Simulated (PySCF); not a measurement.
GeF (doublet)

```xyz
2

Ge    0.0000    0.0000   -0.3596
F     0.0000    0.0000    1.3994
```

Theory: PBE0/cc-pVTZ(-PP), non-relativistic Hamiltonian with scalar-relativistic core potentials where named, at a bond length of 1.759 Å in PySCF 2.14.0.

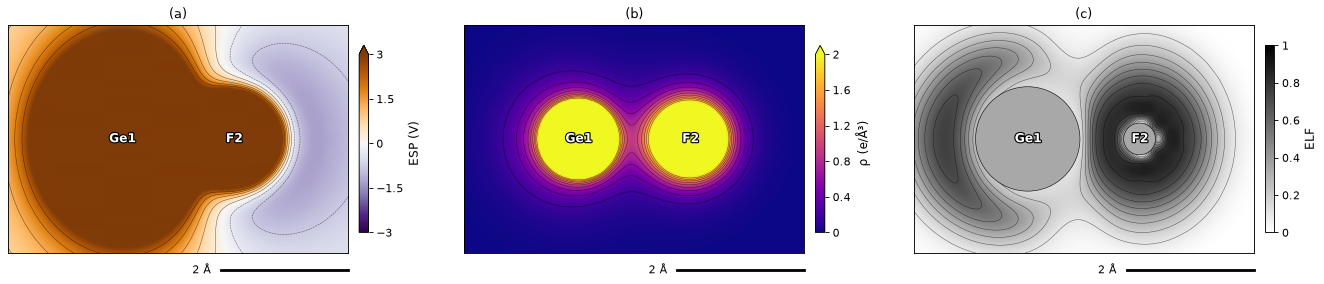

Figure 1. (a) electrostatic potential; (b) total electron density; (c) ELF on a plane that holds the molecular axis. Grey discs cover the atomic cores in the ELF map.

Read the bonding off the picture.

Answer. The plane passes through Ge and F nuclei. Ge–F (1.76 Å): the density is about 0.92 e/Å³ at the midpoint; the ELF peaks at about 0.85 in the valence shell of F, 0.5 Å from its nucleus, and is about 0.20 at the midpoint. The ELF also peaks beside F2, away from the bonds: non-bonding electrons, paired or unpaired. In this plane, outside the dense part of the molecule, the potential is most negative (−1.3 V) near F2.

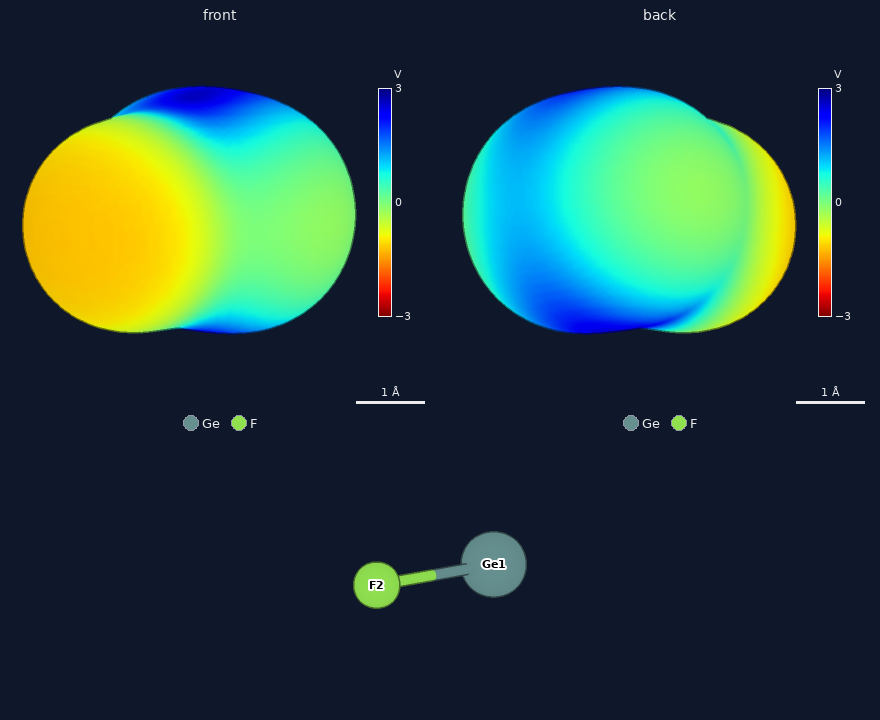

Figure 2. The electrostatic potential painted on the density surface at 0.002 e/bohr³, seen from the front and from behind; the colour scale runs from red (negative) to blue (positive). The bare structure is drawn below in the same view.

Describe the electrostatic potential map.

Answer. The most negative region (about −1.2 V, or −28 kcal/mol for a unit charge) lies over F2, the most positive (about +2.6 V, or +60 kcal/mol for a unit charge) over Ge1.
